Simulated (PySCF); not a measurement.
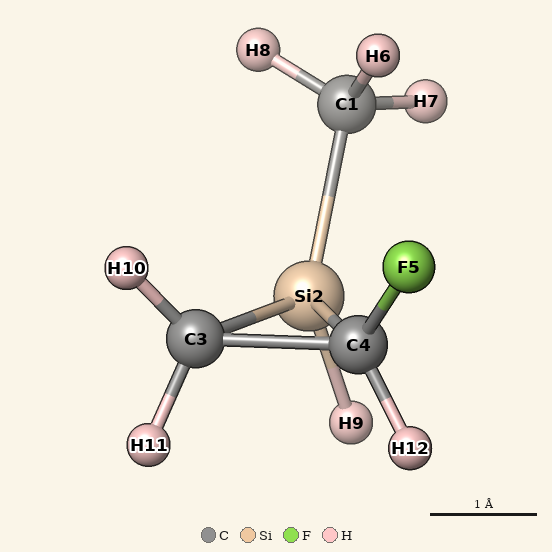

Orthographic view. Distant atoms are faded towards the background colour. Geometry: a frame of a GFN2-xTB molecular-dynamics simulation, not a minimum.

Write a MOL file (V2000) with the atoms in numerical order, bonds sorted by atom number with the orders drawn, and coordinates in the frame of the picture: x right, y up, z towards the viewer, origin at the mean position.

```
C3H7FSi
                    3D

 12 12  0  0  0  0  0  0  0  0999 V2000
    0.3500    1.4900   -1.1500 C   0  0  0  0  0  0  0  0  0  0  0  0
   -0.0100   -0.3200   -0.7700 Si  0  0  2  0  0  4  0  0  0  0  0  0
   -1.0800   -0.7300    0.8000 C   0  0  0  0  0  0  0  0  0  0  0  0
    0.4600   -0.7800    1.0700 C   0  0  2  0  0  0  0  0  0  0  0  0
    0.9400   -0.0500    2.1100 F   0  0  0  0  0  0  0  0  0  0  0  0
    0.6500    1.9500   -0.2100 H   0  0  0  0  0  0  0  0  0  0  0  0
    1.1000    1.5200   -1.9500 H   0  0  0  0  0  0  0  0  0  0  0  0
   -0.4900    2.0100   -1.5200 H   0  0  0  0  0  0  0  0  0  0  0  0
    0.3900   -1.5200   -1.5100 H   0  0  0  0  0  0  0  0  0  0  0  0
   -1.7300   -0.0600    1.1800 H   0  0  0  0  0  0  0  0  0  0  0  0
   -1.5200   -1.7300    0.7700 H   0  0  0  0  0  0  0  0  0  0  0  0
    0.9500   -1.7600    1.1800 H   0  0  0  0  0  0  0  0  0  0  0  0
  1  2  1  0
  1  6  1  0
  1  7  1  0
  1  8  1  0
  2  3  1  0
  2  4  1  0
  2  9  1  0
  3  4  1  0
  3 10  1  0
  3 11  1  0
  4  5  1  0
  4 12  1  0
M  END
```

Time and hardware: the PBE0/pcSseg-1 NMR shielding run behind this (12 atoms in its input) took 25 s on one thread (processor not recorded).
